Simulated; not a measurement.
# Relaxation around Mg on the Al site in AlN

Mg on the Al site in AlN, a crystal with space group P6₃mc: charge state −1, in a supercell of 96 atoms. The atoms were relaxed with r²SCAN.

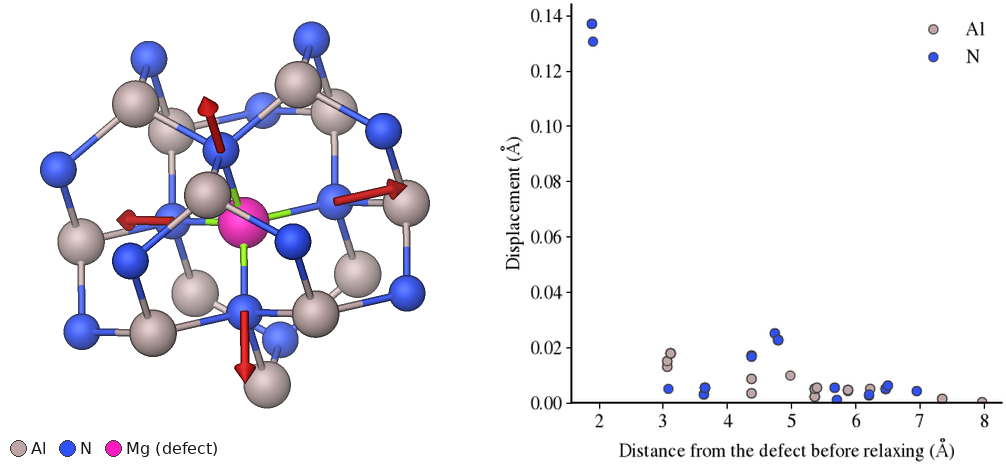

Left: the surroundings of the defect before relaxing, with arrows 11 times as long as the displacements. Right: how far each other atom moves.

The nearest neighbours of the Mg atom are four N. Their distance from it grows from 1.89 to 2.03 Å on average. The largest displacement of another atom is 0.14 Å; beyond 5.0 Å, half the shortest distance between a defect and its periodic image, no atom moves by more than 0.01 Å.

The run (relaxation of atoms, r2SCAN, MgAl47N48, 96 atoms, charge -1, k-mesh 1×1×1, cutoff 500 eV) took 30 s on 4 threads of Intel Xeon Gold 6455B (Sapphire Rapids), shared host.
